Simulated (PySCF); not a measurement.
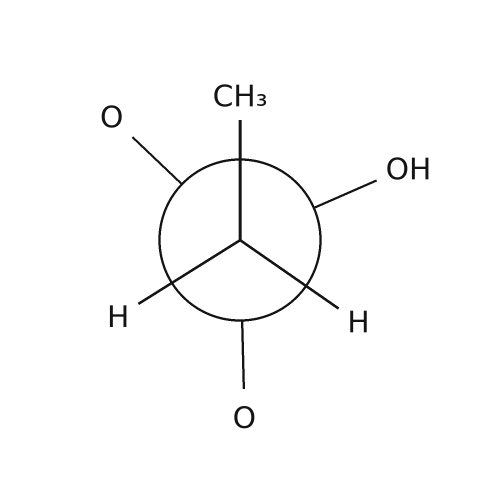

A Newman projection along the C–S bond, carbon in front; angles are drawn as computed, but eclipsed bonds slightly apart. The geometry was computed by an optimisation with PBE0-D3(BJ)/def2-SVP. No frequency run is at hand to confirm it as a minimum.

Which molecule is it?

C2H6O3S, CCS(=O)(=O)O

What is the torsion angle from the front CH3 to the back OH? The sign is positive where the front bond must turn clockwise to cover the back bond.

66°, synclinal (gauche). The conformation about this bond is staggered.

Run time: the PBE0-D3(BJ)/def2-SVP geometry optimisation behind this (12 atoms in its input) needed 49 s of wall time on one thread (processor not recorded).
